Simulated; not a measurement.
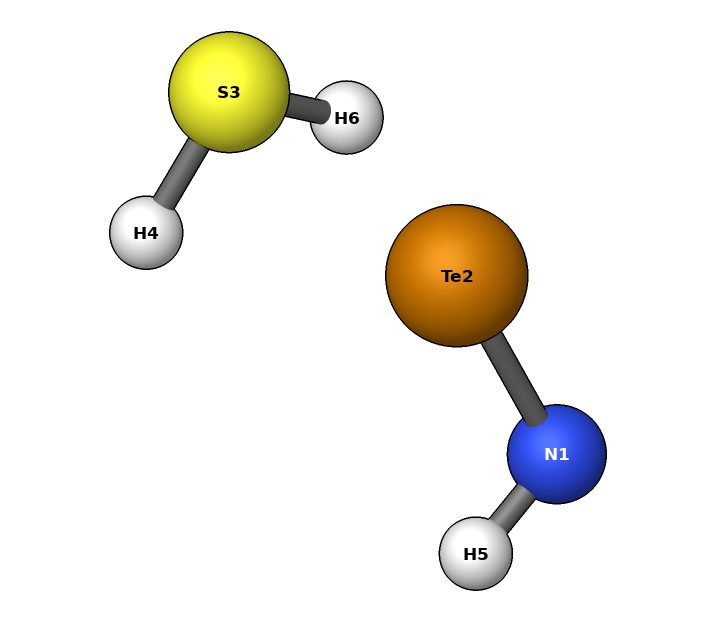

The questions are on Mulliken charges. The computed structure is the end point of a PBE-D4/def2-SVP optimisation. No frequency run is at hand to confirm it as a minimum. Method: RKS PBE-D4/def2-SVP, core potentials on Te.

Give the Mulliken charges atom by atom.

```json
{"atom": "N1", "value (e)": "−0.38"}
{"atom": "Te2", "value (e)": "0.07"}
{"atom": "S3", "value (e)": "−0.04"}
{"atom": "H4", "value (e)": "0.11"}
{"atom": "H5", "value (e)": "0.13"}
{"atom": "H6", "value (e)": "0.12"}
```

Mulliken values depend strongly on the basis set and can even reverse the polarity of a bond.

The run behind this (6 atoms in its input) took 19 s of wall time on 2 threads of Arm Neoverse V1. The host was shared, so the time is rough. The program was a development build.
